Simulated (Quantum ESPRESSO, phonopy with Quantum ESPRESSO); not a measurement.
# HfO2 (Fm-3m): a volume series of phonon spectra, part 7 of 8

Aim: how the vibrations of HfO2 shift with volume, and the expansion that follows.

Quantum ESPRESSO 7.5; DFT LDA, scalar-relativistic, plane waves, GBRV ultrasoft pseudopotentials.

So far. Step 16 (Lattice dynamics at this volume, V/V0 0.985): The time given is that of the 2 pw.x runs on displaced cells behind this step. Step 17 (Self-consistent run, V/V0 1.03): The run ends at a pressure of -8.03 GPa.

## 18. Zone-centre response

In a polar crystal the Born charges and ε∞ give the long-range dipole term that a finite supercell misses. They are those of this k-mesh and were not tested on a denser one; where the gap is small they converge slowly, and the LO modes with them.

ph.in

```
phonons
&inputph
   prefix = 'x'
   outdir = './tmp'
   fildyn = 'x.dyn'
   tr2_ph = 1.0d-18
   epsil = .true.
/
0.000000000 0.000000000 0.000000000
```

scf.in

```
&control
   calculation = 'scf'
   prefix = 'x'
   outdir = './tmp'
   pseudo_dir = './pseudo'
   tprnfor = .true.
   tstress = .true.
/
&system
   ibrav = 0
   nat = 3
   ntyp = 2
   ecutwfc = 45.0
   ecutrho = 270.0
   occupations = 'fixed'
   nbnd = 14
/
&electrons
   conv_thr = 1.0d-12
   mixing_beta = 0.7
   electron_maxstep = 100
/
ATOMIC_SPECIES
 Hf    178.4900  Hf.upf
 O      15.9990  O.upf
CELL_PARAMETERS angstrom
     0.000000000    2.519332149    2.519332149
     2.519332149    0.000000000    2.519332149
     2.519332149    2.519332149    0.000000000
ATOMIC_POSITIONS crystal
 Hf     0.000000000   0.000000000   0.000000000
 O      0.250000000   0.250000000   0.250000000
 O      0.750000000   0.750000000   0.750000000
K_POINTS automatic
 8 8 8 0 0 0
```

The run is started by

```
$ OMP_NUM_THREADS=1 mpirun -n 8 ph.x -nk 8 -in ph.in > ph.out
```

What it wrote:

```text
[banner, memory and clock lines left out]
Program PHONON v.7.5

     ./tmp/x.save/

     IMPORTANT: XC functional enforced from input :
     Exchange-correlation= PZ
                           (   1   1   0   0   0   0   0)
     Any further DFT definition will be discarded
     Please, verify this is what you really want

     G-vector sticks info

     negative rho (up, down):  1.168E-01 0.000E+00
     Reading collected, re-writing distributed wavefunctions in ./tmp/

     Number and degeneracy of irreps per q-point
       N         xq(1)         xq(2)         xq(3)   N irreps
[...]
freq (    1) =      -0.202249 [THz] =      -6.746297 [cm-1]
     freq (    2) =      -0.202249 [THz] =      -6.746297 [cm-1]
     freq (    3) =      -0.202249 [THz] =      -6.746297 [cm-1]
[...]
freq (    8) =      17.315168 [THz] =     577.571825 [cm-1]
     freq (    9) =      17.315168 [THz] =     577.571825 [cm-1]
 **************************************************************************

     Mode symmetry, O_h (m-3m)  point group:

     freq (   1-   3) =         -6.7  [cm-1]   --> T_1u G_15  G_4- I
     freq (   4-   6) =        231.1  [cm-1]   --> T_1u G_15  G_4- I
     freq (   7-   9) =        577.6  [cm-1]   --> T_2g G_25' G_5+ R
```

Wall time 66 s (8 MPI ranks of Arm Neoverse V1, shared host); 8.7 min of CPU time.

ε∞:

```
5.29 0.00 0.00
0.00 5.29 0.00
0.00 0.00 5.29
```

The Born charges sum to zero within 0.0011 e; the rest is removed before use. Acoustic frequencies in this log differ from zero by the error of the sum rule, which ph.x does not impose.

## 19. Forces on a displaced cell

One atom (for the harmonic constants) or a pair of atoms (for the cubic ones) is moved by a few hundredths of an ångström; the forces on all atoms give a column of force constants. The threshold is tight because the forces are small.

System of this step: HfO2. It takes space group Imm2 (No. 44, orthorhombic). Conventional cell: a = 7.126 Å, b = 10.077 Å, c = 7.126 Å, α = 90.00°, β = 90.00°, γ = 90.00°. Hf has 8 O at 2.17 to 2.20 Å nearest. Nearest to Hf lie 8 O at 2.18 Å. Nearest to O lie 4 Hf at 2.17 to 2.18 Å. Farther neighbours and most contacts between anions are not listed.

disp-00001.in

```
&control
   calculation = 'scf'
   prefix = 'x'
   outdir = './tmp'
   pseudo_dir = './pseudo'
   tprnfor = .true.
   disk_io = 'none'
/
&system
   ibrav = 0
   nat = 24
   ntyp = 2
   ecutwfc = 45.0
   ecutrho = 270.0
   occupations = 'fixed'
   nbnd = 98
/
&electrons
   conv_thr = 1.0d-11
   mixing_beta = 0.7
   electron_maxstep = 100
/
ATOMIC_SPECIES
 Hf    178.4900  Hf.upf
 O      15.9990  O.upf
CELL_PARAMETERS angstrom
     0.000000000    5.038664299    5.038664299
     5.038664299    0.000000000    5.038664299
     5.038664299    5.038664299    0.000000000
ATOMIC_POSITIONS crystal
 Hf     0.002806723   0.000000000   0.000000000
 Hf     0.500000000   0.000000000   0.000000000
 Hf     0.000000000   0.500000000   0.000000000
 Hf     0.500000000   0.500000000   0.000000000
 Hf     0.000000000   0.000000000   0.500000000
 Hf     0.500000000   0.000000000   0.500000000
 Hf     0.000000000   0.500000000   0.500000000
 Hf     0.500000000   0.500000000   0.500000000
 O      0.125000000   0.125000000   0.125000000
 O      0.625000000   0.125000000   0.125000000
 O      0.125000000   0.625000000   0.125000000
 O      0.625000000   0.625000000   0.125000000
 O      0.125000000   0.125000000   0.625000000
 O      0.625000000   0.125000000   0.625000000
 O      0.125000000   0.625000000   0.625000000
 O      0.625000000   0.625000000   0.625000000
 O      0.375000000   0.375000000   0.375000000
 O      0.875000000   0.375000000   0.375000000
 O      0.375000000   0.875000000   0.375000000
 O      0.875000000   0.875000000   0.375000000
 O      0.375000000   0.375000000   0.875000000
 O      0.875000000   0.375000000   0.875000000
 O      0.375000000   0.875000000   0.875000000
 O      0.875000000   0.875000000   0.875000000
K_POINTS automatic
 3 3 3 0 0 0
```

The run is started by

```
$ OMP_NUM_THREADS=1 mpirun -n 4 pw.x -nk 4 -in disp-00001.in > disp-00001.out
```

What it wrote:

```text
[banner, memory and clock lines left out]
Program PWSCF v.7.5

     Message from routine setup:
     using ibrav=0 with symmetry is DISCOURAGED, use correct ibrav instead

     G-vector sticks info

     bravais-lattice index     =            0
     lattice parameter (alat)  =      13.4657  a.u.
     unit-cell volume          =    1726.5250 (a.u.)^3
     number of atoms/cell      =           24
     number of atomic types    =            2
     number of electrons       =       192.00
[...]
atom    1 type  1   force =    -0.00000000   -0.00802048   -0.00802048
     atom    2 type  1   force =    -0.00000000    0.00499532    0.00499532
     atom    3 type  1   force =     0.00244268   -0.00246544    0.00255208
[...]
atom   23 type  2   force =     0.00045911    0.00044059    0.00044059
     atom   24 type  2   force =    -0.00063007    0.00024387    0.00024387

     Total force =     0.016287     Total SCF correction =     0.000007
     Message from routine punch:
     Nothing written, as per user request (disk_io='none')
[key lines of the parts left out:]
!    total energy              =   -1789.25967410 Ry
convergence has been achieved in  17 iterations
```

The job ended after 2.4 min (4 MPI ranks).

## 20. Lattice dynamics at this volume, V/V0 1.03

This step: DFT LDA, scalar-relativistic, plane waves, GBRV ultrasoft pseudopotentials (phonopy with Quantum ESPRESSO 4.10.0 / 7.5).

Wall time 3.5 min (8 threads).

Phonopy, LO-TO term from ph.x's tensors. The phonon branches at the labelled points (cm⁻¹):

```csv
point,branch 1,branch 2,branch 3,branch 4,branch 5,branch 6,branch 7,branch 8,branch 9
Γ,0,0,0,232,232,578,578,578,618
X,-227,96,96,254,303,303,559,559,690
U,-72,98,142,214,338,350,542,574,660
jump to K,-72,98,142,214,338,350,542,574,660
Γ,0,0,0,232,232,578,578,578,618
L,88,88,188,401,401,502,513,513,587
W,97,167,170,183,183,466,466,629,630
X,-227,96,96,254,303,303,559,559,690
```

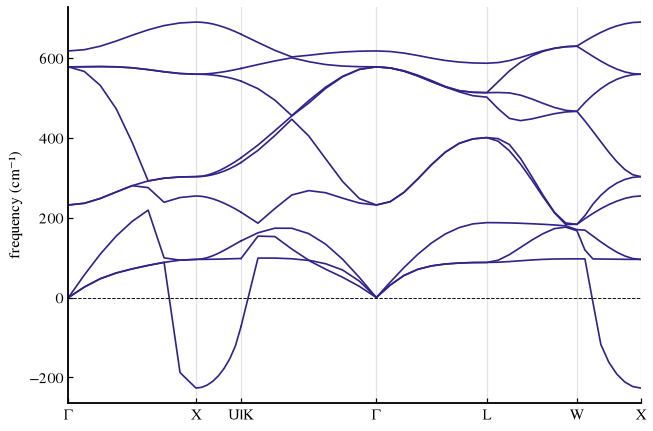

Phonon branches along the path.

The lowest frequency on the path is -227 cm⁻¹, so the cell is unstable here and gives no valid free energy. The highest zone-centre mode (no LO–TO term) moved by -4.5 % for a volume change of +3.0 %.

The time given is that of the 2 pw.x runs on displaced cells behind this step.

## 21. Ground state at this cell, V/V0 0.97

A tight ground state at this cell gives the energy of this member; its pressure is the stress at this cutoff, which can carry an offset from the finite basis.

This step: DFT LDA, scalar-relativistic, plane waves, GBRV ultrasoft pseudopotentials (Quantum ESPRESSO 7.5).

System of this step: HfO2. Symmetry: Fm-3m, No. 225, cubic system. Conventional cell: a = 4.939 Å, b = 4.939 Å, c = 4.939 Å, α = 90.00°, β = 90.00°, γ = 90.00°. Hf has 8 O at 2.14 Å nearest. O has 4 Hf at 2.14 Å nearest. Farther neighbours and most contacts between anions are not listed.

scf.in: that of step 18 with these lines changed.

```diff
@@ -26,5 +26,5 @@
 CELL_PARAMETERS angstrom
-     0.000000000    2.519332149    2.519332149
-     2.519332149    0.000000000    2.519332149
-     2.519332149    2.519332149    0.000000000
+     0.000000000    2.469431206    2.469431206
+     2.469431206    0.000000000    2.469431206
+     2.469431206    2.469431206    0.000000000
 ATOMIC_POSITIONS crystal
```

The run is started by

```
$ OMP_NUM_THREADS=1 mpirun -n 8 pw.x -nk 8 -in scf.in > scf.out
```

What it wrote:

```text
[banner, memory and clock lines left out]
Program PWSCF v.7.5

     Message from routine setup:
     using ibrav=0 with symmetry is DISCOURAGED, use correct ibrav instead

     G-vector sticks info

     bravais-lattice index     =            0
     lattice parameter (alat)  =       6.5995  a.u.
     unit-cell volume          =     203.2438 (a.u.)^3
     number of atoms/cell      =            3
     number of atomic types    =            2
     number of electrons       =        24.00
[...]
atom    3 type  2   force =     0.00000000    0.00000000    0.00000000

     Total force =     0.000000     Total SCF correction =     0.000000

     Computing stress (Cartesian axis) and pressure

     negative rho (up, down):  1.162E-01 0.000E+00
          total   stress  (Ry/bohr**3)                   (kbar)     P=       93.92
[...]
-0.00000000   0.00063847  -0.00000000           -0.00       93.92       -0.00
  -0.00000000  -0.00000000   0.00063847           -0.00       -0.00       93.92

     XML data file, charge density, pseudopotentials, collected wavefunctions
[key lines of the parts left out:]
!    total energy              =    -223.65692869 Ry
convergence has been achieved in  13 iterations
```

Run time: 3.2 s. Hardware: 8 MPI ranks.

The run ends at a pressure of 9.39 GPa.

## 22. Born charges and dielectric tensor

In a polar crystal the Born charges and ε∞ give the long-range dipole term that a finite supercell misses. They are those of this k-mesh and were not tested on a denser one; where the gap is small they converge slowly, and the LO modes with them.

ph.in is that of step 18.

scf.in is that of step 21.

The run is started by

```
$ OMP_NUM_THREADS=1 mpirun -n 8 ph.x -nk 8 -in ph.in > ph.out
```

What it wrote:

```text
[banner, memory and clock lines left out]
Program PHONON v.7.5

     ./tmp/x.save/

     IMPORTANT: XC functional enforced from input :
     Exchange-correlation= PZ
                           (   1   1   0   0   0   0   0)
     Any further DFT definition will be discarded
     Please, verify this is what you really want

     G-vector sticks info

     negative rho (up, down):  1.162E-01 0.000E+00
     Reading collected, re-writing distributed wavefunctions in ./tmp/

     Number and degeneracy of irreps per q-point
       N         xq(1)         xq(2)         xq(3)   N irreps
[...]
freq (    1) =      -0.264458 [THz] =      -8.821381 [cm-1]
     freq (    2) =      -0.264458 [THz] =      -8.821381 [cm-1]
     freq (    3) =      -0.264458 [THz] =      -8.821381 [cm-1]
[...]
freq (    8) =      18.983627 [THz] =     633.225645 [cm-1]
     freq (    9) =      18.983627 [THz] =     633.225645 [cm-1]
 **************************************************************************

     Mode symmetry, O_h (m-3m)  point group:

     freq (   1-   3) =         -8.8  [cm-1]   --> T_1u G_15  G_4- I
     freq (   4-   6) =        294.0  [cm-1]   --> T_1u G_15  G_4- I
     freq (   7-   9) =        633.2  [cm-1]   --> T_2g G_25' G_5+ R
```

It took 62 s on 8 MPI ranks.

The Born charges sum to zero within 0.0013 e; the rest is removed before use. Acoustic frequencies in this log differ from zero by the error of the sum rule, which ph.x does not impose.

## 23. A displaced supercell

One atom (for the harmonic constants) or a pair of atoms (for the cubic ones) is moved by a few hundredths of an ångström; the forces on all atoms give a column of force constants. The threshold is tight because the forces are small.

System of this step: HfO2. It takes space group Imm2 (No. 44, orthorhombic). The conventional cell has a = 6.985 Å, b = 9.878 Å, c = 6.985 Å, α = 90.00°, β = 90.00°, γ = 90.00°. Hf has 8 O at 2.12 to 2.15 Å nearest. Hf has 8 O at 2.14 Å nearest. Nearest to Hf lie 8 O at 2.14 Å. O has 4 Hf at 2.12 to 2.14 Å nearest. Farther neighbours and most contacts between anions are not listed.

disp-00001.in: that of step 19 with these lines changed.

```diff
@@ -26,7 +26,7 @@
 CELL_PARAMETERS angstrom
-     0.000000000    5.038664299    5.038664299
-     5.038664299    0.000000000    5.038664299
-     5.038664299    5.038664299    0.000000000
+     0.000000000    4.938862412    4.938862412
+     4.938862412    0.000000000    4.938862412
+     4.938862412    4.938862412    0.000000000
 ATOMIC_POSITIONS crystal
- Hf     0.002806723   0.000000000   0.000000000
+ Hf     0.002863440   0.000000000   0.000000000
  Hf     0.500000000   0.000000000   0.000000000
```

The run is started by

```
$ OMP_NUM_THREADS=1 mpirun -n 4 pw.x -nk 4 -in disp-00001.in > disp-00001.out
```

What it wrote:

```text
[banner, memory and clock lines left out]
Program PWSCF v.7.5

     Message from routine setup:
     using ibrav=0 with symmetry is DISCOURAGED, use correct ibrav instead

     G-vector sticks info

     bravais-lattice index     =            0
     lattice parameter (alat)  =      13.1990  a.u.
     unit-cell volume          =    1625.9507 (a.u.)^3
     number of atoms/cell      =           24
     number of atomic types    =            2
     number of electrons       =       192.00
[...]
atom    1 type  1   force =     0.00000000   -0.01034731   -0.01034731
     atom    2 type  1   force =     0.00000000    0.00541648    0.00541648
     atom    3 type  1   force =     0.00265660   -0.00262625    0.00275914
[...]
atom   23 type  2   force =    -0.00013910    0.00099437    0.00099437
     atom   24 type  2   force =    -0.00008435    0.00075527    0.00075527

     Total force =     0.019380     Total SCF correction =     0.000002
     Message from routine punch:
     Nothing written, as per user request (disk_io='none')
[key lines of the parts left out:]
!    total energy              =   -1789.25519154 Ry
convergence has been achieved in  18 iterations
```

It took 2.5 min on 4 MPI ranks.

## 24. Lattice dynamics at this volume, V/V0 0.97

This step: DFT LDA, scalar-relativistic, plane waves, GBRV ultrasoft pseudopotentials (phonopy with Quantum ESPRESSO 4.10.0 / 7.5).

Wall time 3.3 min (8 threads).

Phonopy, LO-TO term from ph.x's tensors. Phonon branches along the path, in cm⁻¹:

```csv
point,branch 1,branch 2,branch 3,branch 4,branch 5,branch 6,branch 7,branch 8,branch 9
Γ,0,0,0,295,295,634,634,634,663
X,-179,118,118,273,360,360,612,612,743
U,119,139,166,235,393,402,595,624,712
jump to K,119,139,166,235,393,402,595,624,712
Γ,0,0,0,295,295,634,634,634,663
L,105,105,221,453,453,543,566,566,636
W,124,203,203,240,240,517,517,682,682
X,-179,118,118,273,360,360,612,612,743
```

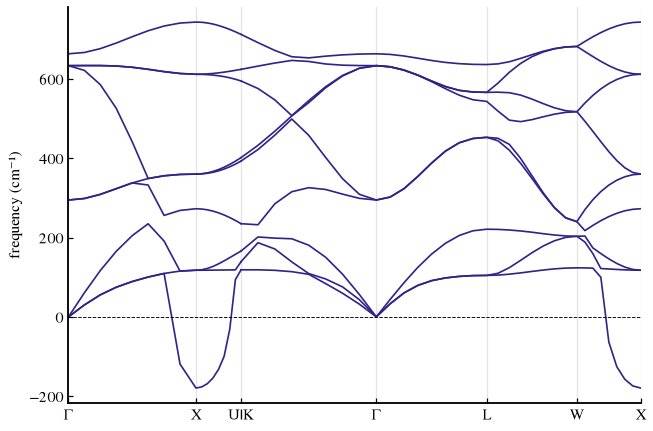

Phonon branches along the path.

The lowest frequency on the path is -179 cm⁻¹, so the cell is unstable here and gives no valid free energy. The highest zone-centre mode (no LO–TO term) moved by +4.7 % for a volume change of -3.0 %.

The time given is that of the 2 pw.x runs on displaced cells behind this step.

## 25. Self-consistent run, V/V0 1.05

A tight ground state at this cell gives the energy of this member; its pressure is the stress at this cutoff, which can carry an offset from the finite basis.

This step: DFT LDA, scalar-relativistic, plane waves, GBRV ultrasoft pseudopotentials (Quantum ESPRESSO 7.5).

System of this step: HfO2. Symmetry: Fm-3m, No. 225, cubic system. Conventional cell: a = 5.071 Å, b = 5.071 Å, c = 5.071 Å, α = 90.00°, β = 90.00°, γ = 90.00°. Nearest to Hf lie 8 O at 2.20 Å. O has 4 Hf at 2.20 Å nearest. Farther neighbours and most contacts between anions are not listed.

scf.in: that of step 22 with these lines changed.

```diff
@@ -26,5 +26,5 @@
 CELL_PARAMETERS angstrom
-     0.000000000    2.469431206    2.469431206
-     2.469431206    0.000000000    2.469431206
-     2.469431206    2.469431206    0.000000000
+     0.000000000    2.535534088    2.535534088
+     2.535534088    0.000000000    2.535534088
+     2.535534088    2.535534088    0.000000000
 ATOMIC_POSITIONS crystal
```

The run is started by

```
$ OMP_NUM_THREADS=1 mpirun -n 8 pw.x -nk 8 -in scf.in > scf.out
```

What it wrote:

```text
[banner, memory and clock lines left out]
Program PWSCF v.7.5

     Message from routine setup:
     using ibrav=0 with symmetry is DISCOURAGED, use correct ibrav instead

     G-vector sticks info

     bravais-lattice index     =            0
     lattice parameter (alat)  =       6.7762  a.u.
     unit-cell volume          =     220.0062 (a.u.)^3
     number of atoms/cell      =            3
     number of atomic types    =            2
     number of electrons       =        24.00
[...]
atom    3 type  2   force =     0.00000000    0.00000000   -0.00000000

     Total force =     0.000000     Total SCF correction =     0.000000

     Computing stress (Cartesian axis) and pressure

     negative rho (up, down):  1.168E-01 0.000E+00
          total   stress  (Ry/bohr**3)                   (kbar)     P=     -127.20
[...]
0.00000000  -0.00086468  -0.00000000            0.00     -127.20       -0.00
  -0.00000000   0.00000000  -0.00086468           -0.00        0.00     -127.20

     XML data file, charge density, pseudopotentials, collected wavefunctions
[key lines of the parts left out:]
!    total energy              =    -223.65464517 Ry
convergence has been achieved in  16 iterations
```

Wall time 3.8 s (8 MPI ranks); 30 s of CPU time.

The run ends at a pressure of -12.72 GPa.

## 26. Zone-centre response

In a polar crystal the Born charges and ε∞ give the long-range dipole term that a finite supercell misses. They are those of this k-mesh and were not tested on a denser one; where the gap is small they converge slowly, and the LO modes with them.

ph.in is that of step 22.

scf.in is that of step 25.

The run is started by

```
$ OMP_NUM_THREADS=1 mpirun -n 8 ph.x -nk 8 -in ph.in > ph.out
```

What it wrote:

```text
[banner, memory and clock lines left out]
Program PHONON v.7.5

     ./tmp/x.save/

     IMPORTANT: XC functional enforced from input :
     Exchange-correlation= PZ
                           (   1   1   0   0   0   0   0)
     Any further DFT definition will be discarded
     Please, verify this is what you really want

     G-vector sticks info

     negative rho (up, down):  1.168E-01 0.000E+00
     Reading collected, re-writing distributed wavefunctions in ./tmp/

     Number and degeneracy of irreps per q-point
       N         xq(1)         xq(2)         xq(3)   N irreps
[...]
freq (    1) =      -0.113738 [THz] =      -3.793886 [cm-1]
     freq (    2) =      -0.113738 [THz] =      -3.793886 [cm-1]
     freq (    3) =      -0.113738 [THz] =      -3.793886 [cm-1]
[...]
freq (    8) =      16.804672 [THz] =     560.543527 [cm-1]
     freq (    9) =      16.804672 [THz] =     560.543527 [cm-1]
 **************************************************************************

     Mode symmetry, O_h (m-3m)  point group:

     freq (   1-   3) =         -3.8  [cm-1]   --> T_1u G_15  G_4- I
     freq (   4-   6) =        209.9  [cm-1]   --> T_1u G_15  G_4- I
     freq (   7-   9) =        560.5  [cm-1]   --> T_2g G_25' G_5+ R
```

It took 68 s on 8 MPI ranks; 9 min of CPU time.

The Born charges sum to zero within 9.7e-4 e; the rest is removed before use. Acoustic frequencies in this log differ from zero by the error of the sum rule, which ph.x does not impose.

(Part 7 of 8 ends here.)

[Logs are printed without paths, hosts, clocks, repeated set-up lines and the standing remarks that a program may print on its own settings, such as how far it seeks lower states.]

[Hosts, paths, dates, database ids (printed as entryN), source tags and the programs' standing remarks are cut or masked in the printed files.]

[A step with changed settings may run another functional than the one named; its input shows which.]

[Of the runs on displaced cells, only some may be shown.]
